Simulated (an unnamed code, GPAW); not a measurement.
# Polarising 1T-MnI2 monolayer with a field along the normal

The dipole of the cell at several fields, atoms fixed. What does the strongest field give, and what length does the slope stand for?

Set-up. GPAW 26.7.0, plane waves (400 eV), PAW setups, PBE, 9×9 mesh, a dipole layer in the vacuum; geometry relaxed without an applied field with the unnamed code. The cell's area is 14.96 Å², and e/ε0 = 180.95 V Å.

Results, with one row withheld:

```
field (V/Å)  dipole (e Å)
       −0.2       −0.0883
       −0.1       −0.0441
      −0.05       −0.0221
       0.05        0.0221
        0.1        0.0441
        0.2        0.0883
        0.3             ?
```

To predict: What is the dipole at 0.3 V/Å?

Worked answer. A line through the 6 points has the slope α = 0.441 e Å per V/Å and the intercept p₀ = −0.0000 e Å (r.m.s. residual 3.1e−05). At 0.3 V/Å it gives p = −0.0000 + 0.441 × 0.3 = 0.1324 e Å; the run gives 0.1324 e Å, so the response stays linear to 0.0 % of the induced part. Dividing by ε0 and the area: α/(ε0 A) = 0.441 × 180.95 / 14.96 = 5.34 Å, against 3.31 Å between the outer nuclei.

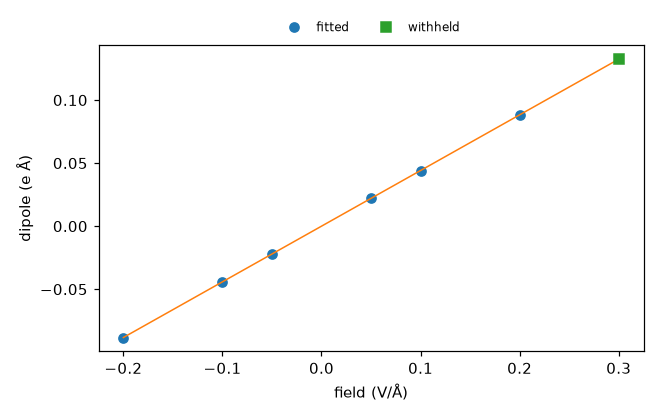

The line and the withheld run.

**Limits.** This is the electronic response alone; ions that move would add to it in polar layers. Spin-polarised runs started from parallel moments; another order may lie lower. Spin-orbit coupling is left out, which matters for the heavier atoms here.

Measured cost of this study's runs, whether or not they are used above (PBE, spin-polarised, MnI2, 3 atoms), on shared hosts:

| program | run | k-mesh | cutoff | hardware | runs | wall time |
| --- | --- | --- | --- | --- | --- | --- |
| unnamed code | cell relaxation | 9×9×1 | 420 eV | 4 threads of Intel Xeon Platinum 8488C (Sapphire Rapids) | 1 | 38 s |

[Logs are printed without paths, hosts, clocks, repeated set-up lines and the standing remarks that a program may print on its own settings, such as how far it seeks lower states.]
